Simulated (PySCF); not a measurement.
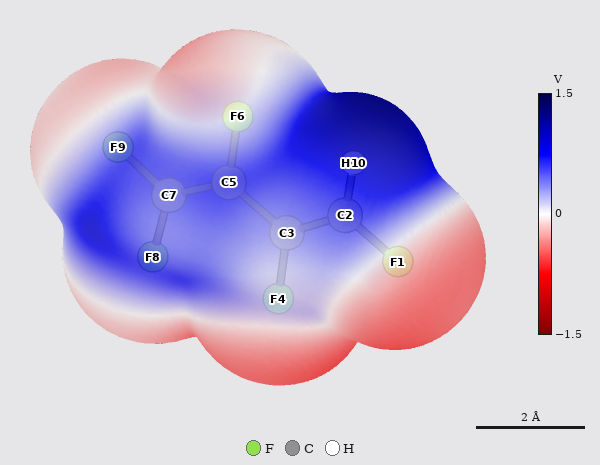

The picture shows: C₄HF₅ (SMILES F/C=C(\F)C(F)=C(F)F). The molecular electrostatic potential painted on the density surface at 0.001 e/bohr³, seen at a tilt; the colour scale runs from red (negative) to blue (positive).

Geometry: GFN2-xTB.

Level of theory: PySCF, PBE0/pcSseg-1, SCF density, gas phase, non-relativistic.

Input

```
{"job": {"kind": "nmr", "xc": "PBE0", "basis": "pcSseg-1"}, "charge": 0, "multiplicity": 1}
F      2.995578    -0.206081     0.307688
C      1.836849     0.207336    -0.187699
C      0.660796    -0.228509     0.274388
F      0.581562    -1.116846     1.272759
C     -0.612442     0.220234    -0.263933
F     -0.523710     1.113361    -1.266179
C     -1.832849    -0.163068     0.133398
F     -2.073598    -1.025933     1.096464
F     -2.954076     0.282538    -0.398273
H      1.930772     0.921623    -0.991140
```

Command:

```sh
OMP_NUM_THREADS=1 python probes_run.py task.json out
```

Question: Which sites attract a positive test charge, and which a negative one?

Answer: A positive charge is drawn to the negative regions and a negative charge to the positive ones. The most negative region (about −0.5 V) lies over F1 and F4, the most positive (about +1.3 V) over H10.

Question: How polar is the molecule by this calculation?

Answer: Its dipole moment is 1.12 D.

Time and hardware: the PBE0/pcSseg-1 NMR shielding run behind this (10 atoms in its input) took 39 s of wall time on one thread of Intel Xeon at 2.7 GHz, with a peak memory of 0.74 GiB. The host was shared, so the time is rough.
